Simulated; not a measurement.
**C2H3ClF2Si (SMILES F[SiH](F)/C=C/Cl): density, localisation and related maps**

Input file:

```
crystal:
  periodic: [false, false, false]
  atoms:
    - symbol: C
      position_ang: [-0.734611, 1.872128, 1.511350]
    - symbol: C
      position_ang: [-1.183259, 2.997323, 0.949071]
    - symbol: Cl
      position_ang: [-0.199118, 4.413975, 0.675688]
    - symbol: F
      position_ang: [-3.317144, 0.878669, 1.148209]
    - symbol: F
      position_ang: [-2.073427, 0.107884, 3.289110]
    - symbol: Si
      position_ang: [-1.884033, 0.440597, 1.729873]
    - symbol: H
      position_ang: [-1.446518, -0.799263, 1.057217]
    - symbol: H
      position_ang: [0.305618, 1.810759, 1.827617]
    - symbol: H
      position_ang: [-2.203551, 3.138351, 0.608830]
basis:
  gaussian:
    orbitals: def2-SVPD
hamiltonian:
  xc: {name: PBE0}
output: {forces: true, orbitals: {seedname: orbitals}}
```

Launched as:

```sh
dft run input.yaml --threads 2 --pin off --max-ram 4350MiB --events-out events.jsonl --progress --plain --runs-dir runs
```

Geometry: B3LYP/6-31G*.

Method: isolated molecule in a Gaussian basis; Kohn-Sham density functional theory, functional PBE0.

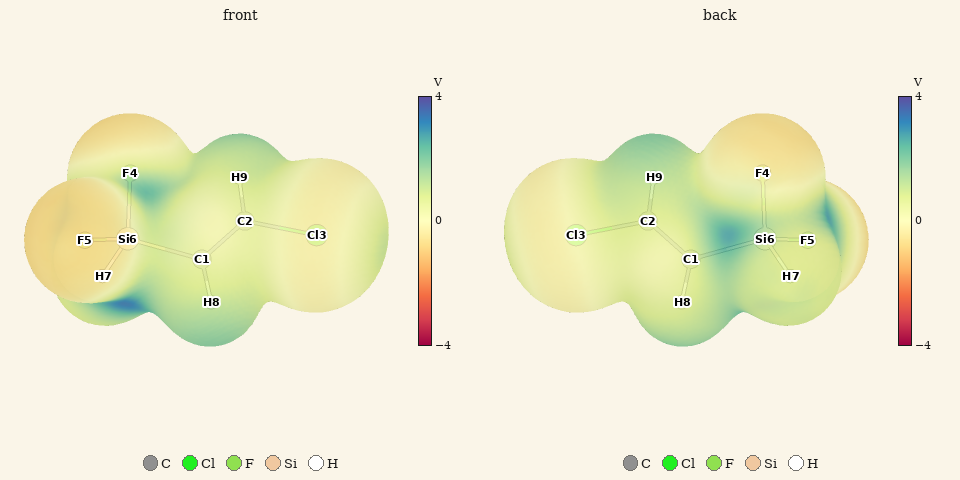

Figure 1. The molecular electrostatic potential painted on the density surface at 0.004 e/bohr³, seen from the front and from behind; red is negative and blue positive.

**Describe the electrostatic potential map.**

The most negative region (about −0.8 V) lies over F5, the most positive (about +3.0 V) over Si6. Cl3 shows a σ-hole: about +1.1 V at the tip opposite its bond, against about −0.2 V on its flanks.

**How polar is the molecule by this calculation?**

Its dipole moment is 1.41 D.

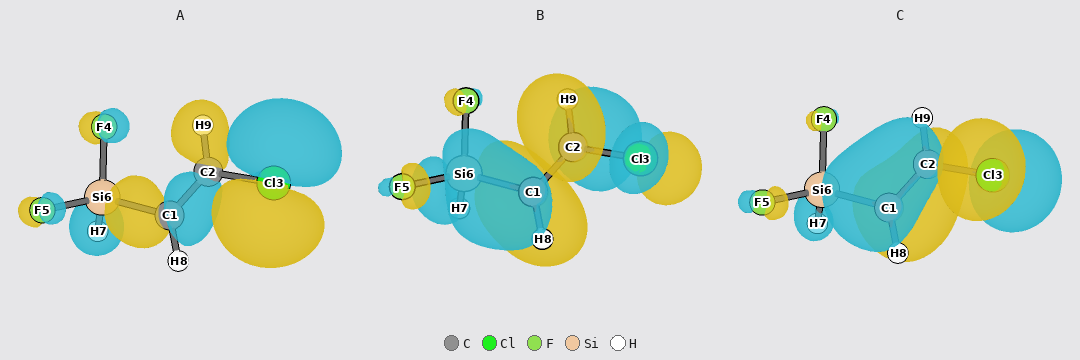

Figure 2. Three frontier orbitals at ±0.08 Å⁻³ᐟ² (yellow and cyan are the two phases), in no order.

**Order the three orbitals by energy and name them.**

A is the HOMO−1 (−9.35 eV). It lies mainly on Cl3 (about 80 %) and C2 (about 5 %); largely a lone pair of Cl3. C is the HOMO (−8.29 eV). It lies mainly on Cl3 (about 35 %), C1 (about 30 %) and C2 (about 20 %). B is the LUMO (−1.46 eV). Its weight (Hirshfeld) is mainly on C2 (about 35 %), C1 (about 25 %), Si6 (about 15 %) and Cl3 (about 10 %); π-antibonding (π*) across C2–C1.

**What is the HOMO–LUMO gap?**

6.83 eV between the orbital energies.

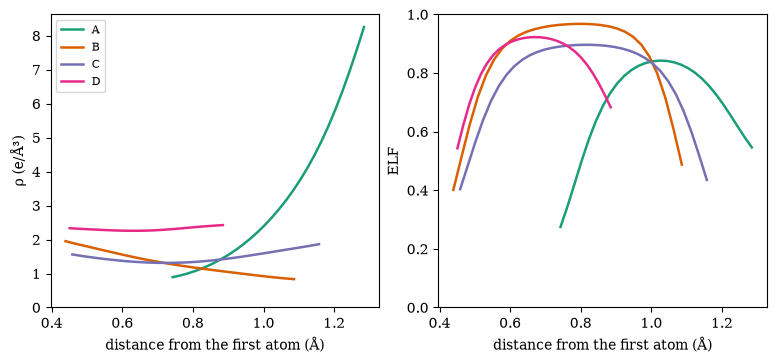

Figure 3. Total electron density and ELF along straight lines between neighbouring atoms. The curves leave out the atomic cores.

**Which curve belongs to which contact (C–C, C–Cl, C–Si and Si–F)? The first atom named is at distance zero.**

Curve A: Si–F (1.61 Å): the density is about 1.1 e/Å³ at the midpoint; the ELF peaks at about 0.85 in the valence shell of F, 0.6 Å from its nucleus, and is about 0.50 at the midpoint. Curve B: C–Si (1.85 Å): ρ is about 1 e/Å³ halfway; the ELF peaks at about 0.95 between the atoms, as expected for a shared electron pair. Curve C: C–Cl (1.75 Å): ρ is about 1.4 e/Å³ halfway; the ELF peaks at about 0.90 between the atoms (localised, covalent bonding). Curve D: C–C (1.34 Å): ρ is about 2.3 e/Å³ halfway; the ELF peaks at about 0.90 between the atoms: a short, multiple covalent bond.

Run time: the run behind this (9 atoms in its input) took 2.8 s of wall time on 2 threads of Intel Xeon 6975P-C (Granite Rapids). The host was shared with other jobs. The program was a development build.
